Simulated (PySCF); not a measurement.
**RaN2O4: a failed or faulty run and its cure**

System: RaN2O4 (Ra(NO2)2).
Method of the first run: RKS BP86, Ra CRENBL with ECP78, O def2-SVP, N def2-SVP; non-relativistic Hamiltonian with a scalar-relativistic core potential; density fitting (PySCF 2.14.0).

Some settings of this run were made unusual or wrong on purpose. Text and figures count atoms from 1; the logs count them from 0 in places.

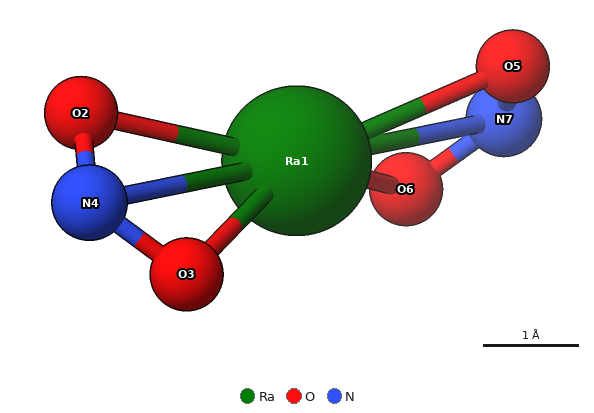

Figure 1. The structure (ball-and-stick view, seen at a tilt; atoms are numbered from 1 in the order of the input). Sticks mark near contacts.

### The input, the first run
```python
mol = gto.M(atom='''
Ra    -0.00000    -0.00000     0.00000
O      0.76207     0.76207     2.51909
O     -0.76207    -0.76207     2.51909
N     -0.00000     0.00000     3.20592
O      0.76207    -0.76207    -2.51909
O     -0.76207     0.76207    -2.51909
N      0.00000    -0.00000    -3.20592''',
    basis={'Ra': 'CRENBL', 'O': 'def2-SVP', 'N': 'def2-SVP'},
    ecp={'Ra': 'CRENBL'},
    charge=0, spin=0)
mf = dft.RKS(mol, xc='B88,P86')
mf.grids.atom_grid = (50, 194)  # f atoms: at least (60, 302), unpruned
mf = mf.density_fit()  # Ra AutoAux, O def2-universal-JKFIT, N def2-universal-JKFIT
mf.conv_tol = 1e-08; mf.max_cycle = 88
mf.kernel(dm0)
```

The script is an equivalent of the set-up of the self-consistent field. The run itself was carried out by a driver, which started from the orbitals of the step before it where there was one and computed the further properties.

Command:
```bash
OMP_NUM_THREADS=2 python <driver script>
```

Hardware: 2 threads of Arm Neoverse V2, 24 GiB of memory available, shared host.

### Output (the first run)
```
init E= -377.089941493032
  HOMO = -0.0218768558401237  LUMO = 0.0200888305841355  gap/eV = 1.14194
cycle= 1 E= -288.636039572959  delta_E= 88.5  |g|= 10.8  |ddm|=  316
  HOMO = -3.87276687817007  LUMO = -3.8551583000734  gap/eV = 0.47915
cycle= 2 E= -380.893712723773  delta_E= -92.3  |g|= 9.33  |ddm|=  318
  HOMO = -0.120959312554168  LUMO = -0.118063971283047  gap/eV = 0.07879
cycle= 3 E= -421.600578395781  delta_E= -40.7  |g|= 4.47  |ddm|= 45.6
  HOMO = -0.350420815347569  LUMO = -0.229099312100924  gap/eV = 3.30133
cycle= 4 E= -411.825267508526  delta_E= 9.78  |g|= 7.24  |ddm|= 65.9
  HOMO = -0.209460650459711  LUMO = -0.138606916526879  gap/eV = 1.92803
cycle= 5 E= -433.984576989553  delta_E= -22.2  |g|= 0.92  |ddm|= 60.2
  HOMO = -0.179105423649371  LUMO = -0.109988353520123  gap/eV = 1.88077
cycle= 6 E= -433.83615463881  delta_E= 0.148  |g|= 1.39  |ddm|= 5.51
  HOMO = -0.168620458595083  LUMO = -0.110109633050765  gap/eV = 1.59216
cycle= 7 E= -434.194501686075  delta_E= -0.358  |g|= 0.246  |ddm|= 5.14
  HOMO = -0.177006613854665  LUMO = -0.102050334182032  gap/eV = 2.03966
cycle= 8 E= -434.208244745625  delta_E= -0.0137  |g|= 0.147  |ddm|= 2.06
  HOMO = -0.179096659729922  LUMO = -0.0904125046858986  gap/eV = 2.41322
cycle= 9 E= -434.215403195667  delta_E= -0.00716  |g|= 0.0196  |ddm|=  1.8
  HOMO = -0.180128931397753  LUMO = -0.0911245166568566  gap/eV = 2.42193
cycle= 10 E= -434.215485184452  delta_E= -8.2e-05  |g|= 0.00321  |ddm|= 0.0565
  HOMO = -0.180157228710652  LUMO = -0.0912233012008726  gap/eV = 2.42002
cycle= 11 E= -434.215488224971  delta_E= -3.04e-06  |g|= 0.000229  |ddm|= 0.0284
  HOMO = -0.180154999270975  LUMO = -0.0912240886707592  gap/eV = 2.41993
cycle= 12 E= -434.215488237653  delta_E= -1.27e-08  |g|= 7.72e-06  |ddm|= 0.0016
  HOMO = -0.180155138656975  LUMO = -0.0912243589599819  gap/eV = 2.41993
cycle= 13 E= -434.215488237665  delta_E= -1.18e-11  |g|= 1.38e-06  |ddm|= 2.83e-05
  HOMO = -0.180154863675124  LUMO = -0.0912241393914016  gap/eV = 2.41993
Extra cycle  E= -434.215488237667  delta_E= -1.71e-12  |g|= 7.19e-07  |ddm|= 5.95e-06
converged SCF energy = -434.215488237667
```

What went wrong, and how is the input to be mended?

Some settings of this run were drawn to be unusual or wrong. It converged; results that depend on the unusual settings are not reference values.

A run of the same system that converges differs from this input as follows (lines with − go, lines with + come):
```diff
-mf.grids.atom_grid = (50, 194)  # f atoms: at least (60, 302), unpruned
+mf.grids.atom_grid = (75, 302)  # f atoms: at least (60, 302), unpruned
-mf.conv_tol = 1e-08; mf.max_cycle = 88
+mf.conv_tol = 1e-09; mf.max_cycle = 55
```

### Output (the second run)
```
init E= -434.215228393303
  HOMO = -0.180105368918802  LUMO = -0.0912295540035056  gap/eV = 2.41843
cycle= 1 E= -434.215228821724  delta_E= -4.28e-07  |g|= 0.00124  |ddm|= 0.00773
  HOMO = -0.180093074001196  LUMO = -0.091226476716162  gap/eV = 2.41818
cycle= 2 E= -434.2152231868  delta_E= 5.63e-06  |g|= 0.00536  |ddm|= 0.0067
  HOMO = -0.180093954995986  LUMO = -0.0912236080580481  gap/eV = 2.41829
cycle= 3 E= -434.215229138355  delta_E= -5.95e-06  |g|= 0.000124  |ddm|= 0.00544
  HOMO = -0.180095609619162  LUMO = -0.0912229988742947  gap/eV = 2.41835
cycle= 4 E= -434.215229140064  delta_E= -1.71e-09  |g|= 7.94e-05  |ddm|= 0.00015
  HOMO = -0.180096677828505  LUMO = -0.0912252428869338  gap/eV = 2.41831
cycle= 5 E= -434.215229141255  delta_E= -1.19e-09  |g|= 3e-06  |ddm|= 0.000121
  HOMO = -0.180096439021618  LUMO = -0.0912248691955973  gap/eV = 2.41832
cycle= 6 E= -434.215229141257  delta_E= -2.16e-12  |g|= 1.2e-06  |ddm|= 1.03e-05
  HOMO = -0.180096745616339  LUMO = -0.0912251645963248  gap/eV = 2.41832
Extra cycle  E= -434.215229141259  delta_E= -1.93e-12  |g|= 1.68e-06  |ddm|= 2.03e-05
converged SCF energy = -434.215229141259
```

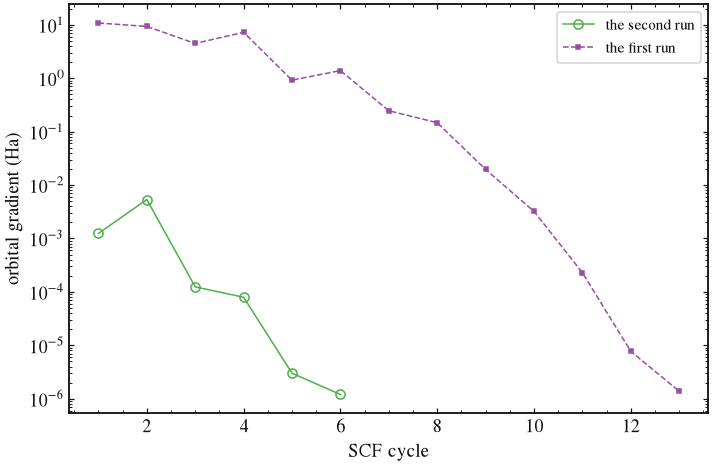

Figure 2. Convergence of the two runs: orbital gradient against the SCF cycle. The second run takes 6 cycles in all, and the first run takes 13.

### The two runs side by side

| quantity | the first run | the second run |
| --- | --- | --- |
| outcome | converged | converged |
| total energy (hartree) | −434.215488 | −434.215229 |
| HOMO (eV) | −4.90 | −4.90 |
| LUMO (eV) | −2.48 | −2.48 |
| dipole moment (D) | 0.00 | 0.00 |
| largest force (eV/Å) | 0.004 | 0.011 |
| SCF iterations | 13 | 6 |
| basis functions | 124 | 124 |
| wall time (shared host) | 5 s | 14 s |

The energy of the second run is 0.16 kcal/mol higher, which comes mainly from the change of cutoff or grids; a solver setting shouldn't move a converged energy. The SCF takes 6 iterations against 13. On the same kind of shared host the second run took about 2.8 times as long.
